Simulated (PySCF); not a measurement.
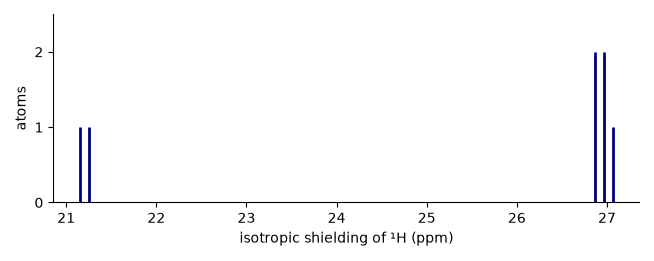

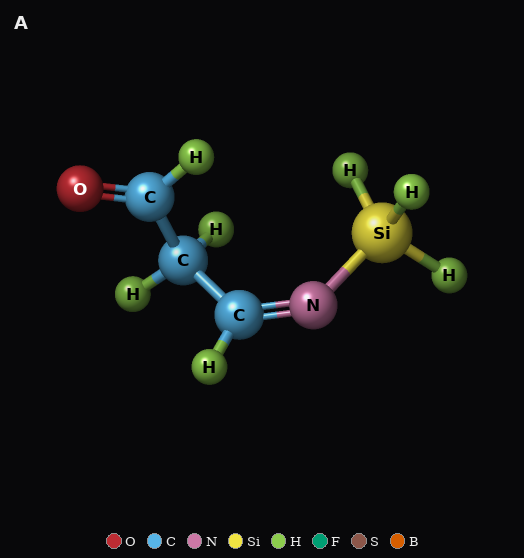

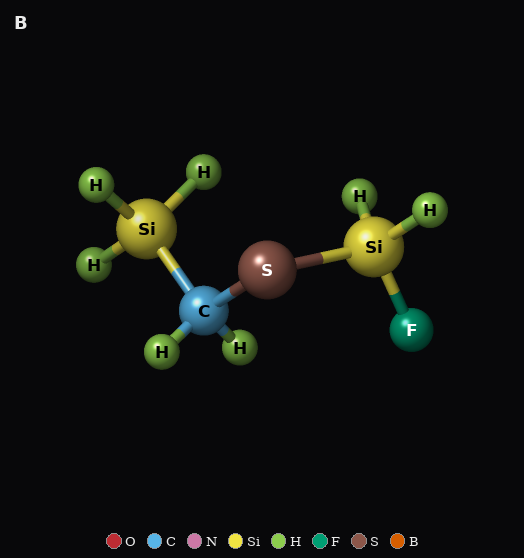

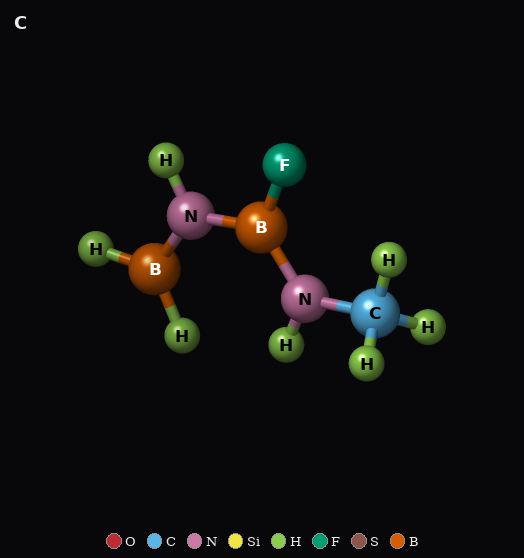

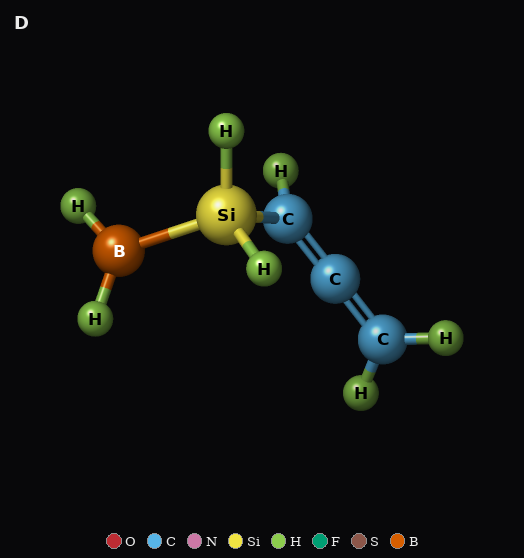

The sticks are computed shieldings of one of the molecules, for one fixed geometry (PBE0-D3(BJ)/def2-SVP) with near-equal lines merged to their mean. Low shielding means a high chemical shift. Method: GIAO PBE0/def2-SVP NMR shielding, non-relativistic, gas phase (PySCF 2.14.0).

Question: Which molecule gives this pattern?

Answer: D, `B[SiH2]C=C=C`. Its 7 H atoms give lines at 21.15, 21.26, 26.86 (2 atoms), 26.96 (2 atoms), 27.06 ppm.

Run times: 4 timed runs behind this (PBE0/def2-SVP NMR shielding; inputs of 12 to 13 atoms) took 6.8 to 11 s of wall time each, on one thread of Arm Neoverse V1. The hosts were shared with other jobs.
